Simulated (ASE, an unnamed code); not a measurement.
## Gaps and forces of twisted 1T-ZrS2 monolayer on bilayer, 7.34° (549 atoms) up the ladder of functionals

Aim: see how levels and forces of twisted 1T-ZrS2 monolayer on bilayer, 7.34° (549 atoms) change from semilocal to hybrid functionals, and at what cost.

Program: the unnamed code. Level of theory: Kohn-Sham DFT, PBE+D4, PAW (set soft_2), plane waves. Results are calculated unless marked as measured.

## (1) Set-up

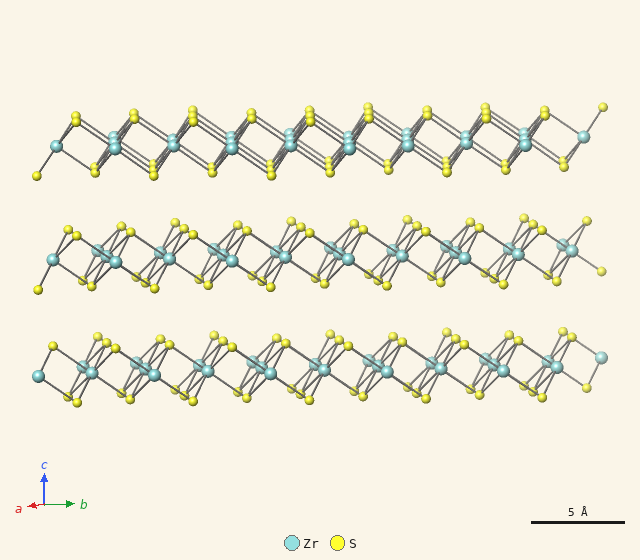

Start, viewed in part; zirconium light teal, sulfur yellow. Drawn is a slice 9 Å thick, seen along the normal of the bc plane.

The cell holds 549 atoms: 183 Zr and 366 S. Its edges and angles: a = 28.585 Å, b = 28.586 Å, c = 29.160 Å, α = 90.0°, β = 90.0°, γ = 120.0°. It derives from ZrS2 (1T-ZrS2). 1T-ZrS2 (a = 3.66 Å) under 1T-ZrS2 (a = 3.66 Å), monolayer on bilayer, commensurate cell of 61 unit cells a layer, twist 7.34 deg; facing planes 3.22, 3.18 Å apart; 14 Å of vacuum; layers as built, displaced by a Gaussian of 0.01 Å. Regions: layer 1, 183 atoms (61 Zr and 122 S); layer 2, 183 atoms (61 Zr and 122 S); layer 3, 183 atoms (61 Zr and 122 S). Vacuum lies along c.

Limits known from the start: Beside vacuum, support functions can miss their usual error bounds without a warning. The Brillouin zone is sampled at Γ only, in a cell whose shortest periodic width is 25 Å.

## (2) Plane-wave single point

This run is the reference for what follows, at a cutoff of 420 eV.

Input file input.yaml:

```yaml
crystal:
  lattice:
    - [28.5855, 0.0, 0.0]
    - [-14.29275, 24.75577, 0.0]
    - [0.0, 0.0, 29.16]
  atoms:
    - { symbol: Zr, position: [0.01642, 0.7875, 0.29022] }
    - { symbol: S, position: [0.08851, 0.86396, 0.33998] }
    - { symbol: S, position: [0.09271, 0.79206, 0.24011] }
    - { symbol: Zr, position: [0.08174, 0.93469, 0.29064] }
    - { symbol: S, position: [0.15289, 0.01083, 0.34026] }
    - { symbol: S, position: [0.15837, 0.93954, 0.24032] }
    - { symbol: Zr, position: [0.0324, 0.57376, 0.29031] }
    - { symbol: S, position: [0.10342, 0.65024, 0.34004] }
    - { symbol: S, position: [0.10913, 0.57898, 0.24083] }
    - { symbol: Zr, position: [0.09865, 0.72151, 0.29011] }
    - { symbol: S, position: [0.16935, 0.79777, 0.33984] }
    - { symbol: S, position: [0.17507, 0.7266, 0.23985] }
    - { symbol: Zr, position: [0.1639, 0.86818, 0.29036] }
    - { symbol: S, position: [0.23495, 0.94546, 0.3406] }
    - { symbol: S, position: [0.24004, 0.87497, 0.23968] }
    - { symbol: Zr, position: [0.04901, 0.36103, 0.29069] }
    - { symbol: S, position: [0.12022, 0.4372, 0.33969] }
    - { symbol: S, position: [0.12583, 0.36616, 0.24] }
    - { symbol: Zr, position: [0.11394, 0.50708, 0.28994] }
    - { symbol: S, position: [0.18633, 0.58462, 0.33975] }
    - { symbol: S, position: [0.19179, 0.51355, 0.24014] }
    - { symbol: Zr, position: [0.18075, 0.65557, 0.29044] }
    - { symbol: S, position: [0.2514, 0.73209, 0.34002] }
    - { symbol: S, position: [0.25584, 0.66042, 0.24061] }
    - { symbol: Zr, position: [0.24494, 0.80184, 0.29007] }
    - { symbol: S, position: [0.31684, 0.87997, 0.33986] }
    - { symbol: S, position: [0.32296, 0.80873, 0.23988] }
    - { symbol: Zr, position: [0.31187, 0.95078, 0.2903] }
    - { symbol: S, position: [0.38213, 0.02701, 0.34057] }
    - { symbol: S, position: [0.3882, 0.95646, 0.23992] }
    - { symbol: Zr, position: [0.99981, 0.9992, 0.29037] }
    - { symbol: S, position: [0.07172, 0.07708, 0.33993] }
    [... 511 atom lines left out ...]
    - { symbol: Zr, position: [0.95137, 0.3117, 0.70953] }
    - { symbol: S, position: [0.02747, 0.38241, 0.75933] }
    - { symbol: S, position: [0.02135, 0.30533, 0.6595] }
    - { symbol: Zr, position: [0.93421, 0.08175, 0.70951] }
    - { symbol: S, position: [0.01026, 0.15209, 0.75967] }
    - { symbol: S, position: [0.00534, 0.07646, 0.66023] }
kpoints:
  mp_grid: { grid: [1, 1, 1] }
hamiltonian:
  xc: pbe
  dispersion: d4
scf:
  occupations: { method: fixed }
output:
  forces: true
  populations: true
  dos:
    method: { smearing: { sigma: 0.08 } }
    de: 0.1
    projected: { site_lists: { S: [S], Zr: [Zr] } }
  eigenvalues: true
  write_density: true
  write_potential: true
  volumetric_format: npy
```

The run is started by

```
$ dft run input.yaml --threads 32 --pin off --max-ram 143360MiB --backend cuda --events-out ev --progress --plain --runs-dir out
```

Numbers of over 12 decimals in the logs are rounded to 6 here.

The log of the run:

```text
Engine: dft, aarch64-unknown-linux-gnu
Pseudopotentials: kind: paw
Pseudopotential: Zr, paw, valence charge 12, recommended cutoff 420 eV (normal), Zr.paw
Pseudopotential: S, paw, valence charge 6, recommended cutoff 420 eV (normal), S.paw
Functional definition: PBE
  parameter kappa = 0.804
  parameter beta = 0.066725
  exchange = pbe_x(kappa = kappa, mu = beta*pi^2/3)
  correlation = pbe_c(beta = beta)
device memory: the entry about to start is reckoned to put 119.4 GiB on a device that reports 182.5 GiB free
GPU FFT provider: cuFFT
GPU libraries: cuBLAS 13.8.1, cuFFT 12.4.0, cuSOLVER 12.3.2
GPU matrix products: emulated (plane waves: as basis.precision tells), large ones in fixed point in workspaces of 1.00 GiB
Crystal: 549 atoms, lattice volume = 20635.251 Å³
Basis set: ecut = 420 eV, 403381 PW (Γ), exchange–correlation on 384×384×400 points (8 copies of the dense FFT grid, shifted against one another)
Bands: 2745, of which v1, the nominal top of the filled ones, is band 2196 counted from 1 (2195 counted from 0)
Symmetry: 1 space group operations
Space group: P1 (ITA 1), of the structure as read, at distance tolerance 2.7e-4 Å
k-points: 1
Non-local potential: Zr, projectors of the file, l = 0: 3, l = 1: 2, l = 2: 2, l = 3: 2
Non-local potential: S, projectors of the file, l = 0: 2, l = 1: 2, l = 2: 2
PAW form: soft (Blöchl's): semilocal exchange-correlation on the pseudo side does not see the compensation charge
PAW one-centre angular grid: Zr, 590 points (default); XC on 64 Gauss nodes
PAW one-centre angular grid: S, 110 points (default); XC on 64 Gauss nodes
Initial density: superposition of atomic densities (neutral atoms: chi_scale 0, normalization atom), corrected by the library's trained network
Initial wavefunctions: pseudopotential atomic-orbital guess
GPU buffer pool allocated for 7372800 grid points (all kernels)
GPU transforms: local potential and band sums: pruned to the plane-wave sphere, on 192×192×200
GPU projectors: on the FFT box's points about the atoms, with room for 3464556 of them (16 bands a pass); a geometry past the room, sums that fail their trial, or a want of GPU memory keeps the tables, and a block in half precision can take them where they are the faster
Functional: x = pbe(κ = 0.804, μ = 0.219515), c = pbe(β = 0.066725)
SCF iter   1: F=—  HF=-1096782.473411 eV  |F-HF|=—  |Δ(HF+E_count)|=         —  Δρ=1.08e-3  dr2=7.05e-1  ethr=1.77e-3  ⟨swp⟩=6.0  Hψ=10649  notcnv=0  defer=519
preconditioner: auto → Resta (q_TF=auto, 2.108 Å⁻¹)  ε∞=4.8  [insulator: Δε(μ)=1.023 eV  Ē_g=7.201 eV  n_scr=3294 (ndim 8)  ℏωp=14.0 eV  f_vac=0.380  ε∞_Penn≈4.8  vacuum switching on, ρ_ref=3.8e-3 e/Å³]
SCF iter   2: F=—  HF=-1096782.325501 eV  |F-HF|=—  |Δ(HF+E_count)|=   1.48e-1  Δρ=5.90e-4  dr2=8.24e-2  ethr=1.60e-5  ⟨swp⟩=3.0  Hψ=3932  notcnv=0  defer=547
SCF iter   3: F=—  HF=-1096782.352088 eV  |F-HF|=—  |Δ(HF+E_count)|=   2.66e-2  Δρ=2.83e-4  dr2=3.19e-2  ethr=1.88e-6  ⟨swp⟩=2.0  Hψ=3657  notcnv=0  defer=547
SCF iter   4: F=—  HF=-1096782.374936 eV  |F-HF|=—  |Δ(HF+E_count)|=   2.28e-2  Δρ=7.23e-5  dr2=3.12e-3  ethr=7.26e-7  ⟨swp⟩=3.0  Hψ=3696  notcnv=0  defer=547
SCF iter   5: F=—  HF=-1096782.382319 eV  |F-HF|=—  |Δ(HF+E_count)|=   7.38e-3  Δρ=4.22e-5  dr2=1.37e-3  ethr=7.10e-8  ⟨swp⟩=2.0  Hψ=3684  notcnv=0  defer=525
SCF iter   6: F=—  HF=-1096782.382125 eV  |F-HF|=—  |Δ(HF+E_count)|=   1.93e-4  Δρ=1.71e-5  dr2=1.78e-4  ethr=3.13e-8  ⟨swp⟩=2.0  Hψ=3312  notcnv=0  defer=525
SCF iter   7: F=—  HF=-1096782.386913 eV  |F-HF|=—  |Δ(HF+E_count)|=   4.79e-3  Δρ=8.00e-6  dr2=6.78e-5  ethr=4.05e-9  ⟨swp⟩=3.0  Hψ=3881  notcnv=0  defer=525
SCF iter   8: F=—  HF=-1096782.398256 eV  |F-HF|=—  |Δ(HF+E_count)|=   1.13e-2  Δρ=2.53e-6  dr2=1.99e-6  ethr=1.54e-9  ⟨swp⟩=2.0  Hψ=3281  notcnv=0  defer=525
SCF iter   9: F=—  HF=-1096782.398260 eV  |F-HF|=—  |Δ(HF+E_count)|=   3.48e-6  Δρ=9.55e-7  dr2=7.23e-7  ethr=4.52e-11  ⟨swp⟩=3.0  Hψ=3769  notcnv=0  defer=525
SCF iter  10: F=-1096782.398260 eV  HF=-1096782.398260 eV  |F-HF|=1.49e-8  |Δ(HF+E_count)|=   2.62e-7  Δρ=4.05e-7  dr2=7.69e-8  ethr=2.28e-12  ⟨swp⟩=18.0  Hψ=23204  notcnv=0
SCF 1 converged in 10 iterations: F = -1096782.398260 eV  dr2 = 7.69e-8
  greatest PAW one-centre occupation: 0.995 electrons in one spin orbital (limit 2), on the Zr atom at site 330 (counted from 0), in its partial waves of l = 0
SCF converged after 10 iterations
Free energy (F): -1096782.398260 eV
Harris-Foulkes:  -1096782.398260 eV  (|F-HF|=1.49e-8)
Internal energy: -1096782.398260 eV  (E = F + TS)
E sigma→0 (E₀):  -1096782.398260 eV
Fermi energy:    1.666490 eV
--- Per-component energies (eV) ---
  E_band       = -53389.994216
  E_kinetic    = 99979.666498
  E_local      = -2084658.578731  (includes V_loc(G=0)·N_el)
  E_nonlocal   = 24629.393521
  E_hartree    = 995048.290128
  E_xc         = -65281.111267
  E_vxc        = -67116.368630  (∫ρ·V_xc dr)
  E_paw        = -760147.946652  (= ΣΔE_a)
  E_vpaw       = -16320.777073  (= ΣTr[D̂ρ^β])
  E_aug_tail   = 0.004934  (compensation charges beyond the density's cutoff)
  E_ewald      = 693780.249891
  E_disp       = -132.366581  (pairwise vdW)
  E_smearing   = -0.000000  (= −TS)
  E_closure    = 0.000000  (closes the sum)
  Σ components = -1096782.398260   (vs F -1096782.398260, Δ=0.00e0)
--- Forces (eV/Å), atoms counted from 1 ---
[... 549 lines of forces left out ...]
  max |Σ_I F_I| component: 2.20e-4 eV/Å
--- Band table (eV) ---
[... left out ...]
--- Löwdin populations: 549 sites ---
  site symbol       q [e]
[... 549 lines, one an atom, left out ...]
  spilling = 0.005629 (of n_electrons = 4392.000000)
```

The job ended after 35 s (1 × NVIDIA GB200 with 32 threads of Arm Neoverse V2, shared host; peak memory 12 GiB; 2 min of CPU time).

The column dr2 measures how far the density is from self-consistency, as an energy; F and HF (Harris–Foulkes) agree once it is small.

That memory is the host's; the program planned up to 119 GiB on the GPU. Forces of this run were stored rounded, and per-atom blocks of the log weren't kept.

Numbers from this run:

* free energy: -1096782.3983 eV
* free energy per atom: -1997.7821 eV/atom
* SCF cycles: 10
* r.m.s. force component: 0.1143 eV/Å
* longest force: 0.4629 eV/Å
* Fermi energy: 1.666 eV
* gap (highest filled to lowest empty level): 1.03 eV
* potential in mid-vacuum, over the Fermi level: 6.41 eV
* potential 4.5 Å over the upper face: 6.41 eV
* potential 4.5 Å under the lower face: 6.409 eV
* spilling of the projection: 0.005629

The r.m.s. force component of 0.11 eV/Å sets the scale for the differences below.

## (3) Functional r2SCAN+D4 (500 eV)

The meta-GGA r2SCAN uses the kinetic energy density as well as the density and its gradient. Besides, the parameters of the dispersion term change with the functional and the cutoff goes from 420 to 500 eV.

This step: Kohn-Sham DFT, r2SCAN+D4, PAW (set soft_2), plane waves (unnamed code).

input.yaml: that of step 2 with these lines changed.

```diff
@@ -10,3 +10,3 @@
 hamiltonian:
-  xc: pbe
+  xc: r2scan
   dispersion: d4
@@ -22,4 +22 @@
   eigenvalues: true
-  write_density: true
-  write_potential: true
-  volumetric_format: npy
```

The log of the run:

```text
[...]
GPU FFT provider: cuFFT
GPU libraries: cuBLAS 13.8.1, cuFFT 12.4.0, cuSOLVER 12.3.2
[...]
Crystal: 549 atoms, lattice volume = 20635.251 Å³
Basis set: ecut = 500 eV, 523925 PW (Γ), exchange–correlation on 864×864×864 points (64 copies of the dense FFT grid, shifted against one another)
Bands: 2745, of which v1, the nominal top of the filled ones, is band 2196 counted from 1 (2195 counted from 0)
Symmetry: 1 space group operations
[...]
k-points: 1
[...]
GPU buffer pool allocated for 10077696 grid points (all kernels)
[...]
SCF iter   1: F=—  HF=-1100239.631522 eV  |F-HF|=—  |Δ(HF+E_count)|=         —  Δρ=5.95e-3  dr2=1.63e1  dr2_τ=6.48e0  ethr=1.77e-3  ⟨swp⟩=6.0  Hψ=10719  notcnv=0  defer=525
[...]
SCF iter  10: F=—  HF=-1100243.172569 eV  |F-HF|=—  |Δ(HF+E_count)|=   1.46e-6  Δρ=1.33e-6  dr2=2.07e-6  dr2_τ=6.91e-8  ethr=1.02e-10  ⟨swp⟩=3.0  Hψ=3319  notcnv=0  defer=535
SCF iter  11: F=-1100243.172569 eV  HF=-1100243.172569 eV  |F-HF|=7.12e-8  |Δ(HF+E_count)|=   1.98e-7  Δρ=4.23e-7  dr2=8.83e-8  dr2_τ=1.64e-9  ethr=2.28e-12  ⟨swp⟩=12.0  Hψ=15088  notcnv=0
SCF 1 converged in 11 iterations: F = -1100243.172569 eV  dr2 = 8.83e-8
[...]
SCF converged after 11 iterations
Free energy (F): -1100243.172569 eV
[...]
Internal energy: -1100243.172569 eV  (E = F + TS)
E sigma→0 (E₀):  -1100243.172569 eV
Fermi energy:    1.405090 eV
[...]
Σ components = -1100243.172569   (vs F -1100243.172569, Δ=0.00e0)
--- Forces (eV/Å), atoms counted from 1 ---
[... 549 lines of forces left out ...]
  max |Σ_I F_I| component: 1.76e-4 eV/Å
--- Band table (eV) ---
[... left out ...]
--- Löwdin populations: 549 sites ---
  site symbol       q [e]
[... 549 lines, one an atom, left out ...]
  spilling = 0.005833 (of n_electrons = 4392.000000)
```

Run time: 50 s. Hardware: 1 × NVIDIA GB200 with 32 threads; peak memory 16 GiB; 2.4 min of CPU time.

That memory is the host's; the program planned up to 158 GiB on the GPU.

Forces differ from the reference by 34 meV/Å r.m.s., 30 % of their size; the gap by +0.32 eV. It took 50 s and 11 cycles; the reference's time can't be set against it, since the two runs asked for unlike analyses.

## (4) Functional LDA (no dispersion)

LDA has no gradient correction and tends to overbind. Besides, the dispersion term is dropped.

This step: Kohn-Sham DFT, LDA, PAW (set soft_2), plane waves (unnamed code).

input.yaml: that of step 3 with these lines changed.

```diff
@@ -10,4 +10,3 @@
 hamiltonian:
-  xc: r2scan
-  dispersion: d4
+  xc: lda
 scf:
```

The log of the run:

```text
[...]
GPU FFT provider: cuFFT
GPU libraries: cuBLAS 13.8.1, cuFFT 12.4.0, cuSOLVER 12.3.2
[...]
Crystal: 549 atoms, lattice volume = 20635.251 Å³
Basis set: ecut = 420 eV, 403381 PW (Γ)
Bands: 2745, of which v1, the nominal top of the filled ones, is band 2196 counted from 1 (2195 counted from 0)
Symmetry: 1 space group operations
[...]
k-points: 1
[...]
GPU buffer pool allocated for 7372800 grid points (all kernels)
[...]
SCF iter   1: F=—  HF=-1065272.291682 eV  |F-HF|=—  |Δ(HF+E_count)|=         —  Δρ=5.15e-3  dr2=8.60e0  ethr=1.77e-3  ⟨swp⟩=6.0  Hψ=10647  notcnv=0  defer=519
[...]
SCF iter  11: F=—  HF=-1065270.729195 eV  |F-HF|=—  |Δ(HF+E_count)|=   7.05e-8  Δρ=5.82e-7  dr2=2.96e-7  ethr=2.61e-11  ⟨swp⟩=3.0  Hψ=3794  notcnv=0  defer=525
SCF iter  12: F=-1065270.729195 eV  HF=-1065270.729195 eV  |F-HF|=1.68e-8  |Δ(HF+E_count)|=   1.23e-8  Δρ=2.33e-7  dr2=3.46e-8  ethr=2.28e-12  ⟨swp⟩=15.0  Hψ=11886  notcnv=0
SCF 1 converged in 12 iterations: F = -1065270.729195 eV  dr2 = 3.46e-8
[...]
SCF converged after 12 iterations
Free energy (F): -1065270.729195 eV
[...]
Internal energy: -1065270.729195 eV  (E = F + TS)
E sigma→0 (E₀):  -1065270.729195 eV
Fermi energy:    1.485072 eV
[...]
Σ components = -1065270.729195   (vs F -1065270.729195, Δ=0.00e0)
--- Forces (eV/Å), atoms counted from 1 ---
[... 549 lines of forces left out ...]
  max |Σ_I F_I| component: 4.17e-3 eV/Å
--- Band table (eV) ---
[... left out ...]
--- Löwdin populations: 549 sites ---
  site symbol       q [e]
[... 549 lines, one an atom, left out ...]
  spilling = 0.005671 (of n_electrons = 4392.000000)
```

It took 31 s on 1 × NVIDIA GB200 with 32 threads; peak memory 12 GiB; 95 s of CPU time.

That memory is the host's; the program planned up to 120 GiB on the GPU.

Keys that differ from the reference: hamiltonian.dispersion removed and hamiltonian.xc = "lda".

Forces differ from the reference by 171 meV/Å r.m.s., 149 % of their size; the gap by -0.12 eV.

## (5) Functional HSE06+D4, support functions

HSE06 mixes in a quarter of exact exchange at short range, which counters self-interaction, at a higher cost. Besides, the parameters of the dispersion term change with the functional and the basis becomes support functions.

This step: Kohn-Sham DFT, HSE06+D4, PAW (set soft_2), localised support functions (medium) (unnamed code).

input.yaml, the sections that differ from step 4:

```yaml
hamiltonian:
  xc: hse06
  dispersion: d4
scf:
  occupations: { method: fixed }
  eigensolver: { kind: { support_functions: { accuracy: medium } } }
  mixing: { beta: 0.2 }
  max_iter: 150
output:
  forces: true
  populations: true
  dos:
    method: { smearing: { sigma: 0.08 } }
    de: 0.1
    projected: { site_lists: { S: [S], Zr: [Zr] } }
# crystal, kpoints: as in step 4
```

The log of the run:

```text
Warning: scf.eigensolver.kind.support_functions: disabling space-group detection — the functions' gradient is summed over unrotated k-points, so no spatial operation reduces the k-mesh or symmetrises the density; time reversal is kept, so that k and −k are solved as one point where they differ and the mesh holds both, and exact exchange and, on two spinor components, a DFT+U term hold to it where the run has them: [...]
settings of this run that can trade accuracy for cost: scf.eigensolver.kind.support_functions [...]
[...]
GPU FFT provider: cuFFT
GPU libraries: cuBLAS 13.8.1, cuFFT 12.4.0, cuSOLVER 12.3.2
[...]
Crystal: 549 atoms, lattice volume = 20635.251 Å³
Basis set: ecut = 420 eV, 403381 PW (Γ), exchange–correlation on 384×384×400 points (8 copies of the dense FFT grid, shifted against one another)
Bands: 2636, of which v1, the nominal top of the filled ones, is band 2196 counted from 1 (2195 counted from 0)
Symmetry: 1 space group operations
k-points: 1
[...]
GPU buffer pool allocated for 7372800 grid points (all kernels)
Eigensolver: Support functions (medium, 132×132×132 points, laid for a spacing of at most 0.257060 Å, radius 4.661538 Å, up to 4.700008 Å in less dense regions, 354 sites without an atom, 2 species' potentials softened for the grid, 2 wholly corrected for its errors in the mean over positions, [...]
[...]
Frozen-core exchange: fock
SCF iter   1: F=—  HF=-1097465.489928 eV  |F-HF|=—  |Δ(HF+E_count)|=         —  Δρ=4.33e-2  dr2=7.36e2  ethr=1.00e-1
[...]
SCF iter  22: F=—  HF=-1097442.595137 eV  |F-HF|=—  |Δ(HF+E_count)|=   3.26e-6  Δρ=1.47e-6  dr2=5.33e-7  ethr=4.89e-11  κ⁻¹=1.2e-4(r=8)
SCF iter  23: F=-1097442.595138 eV  HF=-1097442.595138 eV  |F-HF|=2.72e-7  |Δ(HF+E_count)|=   4.00e-7  Δρ=8.82e-7  dr2=2.59e-7  ethr=1.21e-11
No other occupation of the levels around the gap (1.817 eV) was tried. Of the excitations found among 13 occupied and 13 unoccupied levels over 2.22 eV the one that comes closest to being self-consistent, from an occupied level near S atom 266 (90 % of it band 2195) into an unoccupied one near Zr atom 357 (99 % of it band 2196), [...]
SCF 1 converged in 23 iterations: F = -1097442.642784 eV  dr2 = 2.59e-7
[...]
output.dos: on the support functions the solved levels are converged up to 3.214 eV from the Fermi level, so that the curves end at 2.728 eV, below the run's highest bands: a larger scf.n_extra_bands or scf.max_iter (beside forces or a stress its default or more) can extend them
SCF converged after 23 iterations
Stability not checked: this state was not tested for a lower state beside it, because the mixer in use, unlike msr1, does not test its closes by its own steps (another_mixer; see scf.mixing.algorithm and scf.lower_state_search)
Free energy (F): -1097442.642784 eV
Frozen-core exchange: fock
[...]
Internal energy: -1097442.642784 eV  (E = F + TS)
E sigma→0 (E₀):  -1097442.642784 eV
Fermi energy:    1.100982 eV
[...]
Σ components = -1097442.642784   (vs F -1097442.642784, Δ=0.00e0)
Long-range exchange: its coarse grid errs by some 4.1e-3 eV a cell, by an estimate without the compensation charges of PAW files and what lies past its reach
--- Forces (eV/Å), atoms counted from 1 ---
[... 549 lines of forces left out ...]
  max |Σ_I F_I| component: 1.43e-2 eV/Å
--- Band table (eV) ---
[... left out ...]
  guard bands above this table: 242 of the run's 2636 bands (output.publish_guard_bands: true publishes all)
--- Löwdin populations: 549 sites ---
  site symbol       q [e]
[... 549 lines, one an atom, left out ...]
  spilling = 0.006371 (of n_electrons = 4392.000000)
```

It took 1.9 min on 1 × NVIDIA GB200 with 32 threads; peak memory 11 GiB; 3.4 min of CPU time.

That memory is the host's; the program planned up to 52.8 GiB on the GPU.

The program notes that the band table was not solved further than the SCF left it and it switched symmetry off.

Keys that differ from the reference: hamiltonian.xc = "hse06", support_functions.accuracy = "medium", scf.max_iter = 150 and scf.mixing.beta = 0.2.

Forces differ from the reference by 103 meV/Å r.m.s., 90 % of their size; the gap by +0.79 eV. It took 1.9 min and 23 cycles; the reference's time can't be set against it, since the two runs asked for unlike analyses.

(Part 1 of 2 ends here.)

[Logs are printed without paths, hosts, clocks, repeated set-up lines and the standing remarks that a program may print on its own settings, such as how far it seeks lower states.]

[Hosts, paths, dates, database ids (printed as entryN), source tags and the programs' standing remarks are cut or masked in the printed files.]
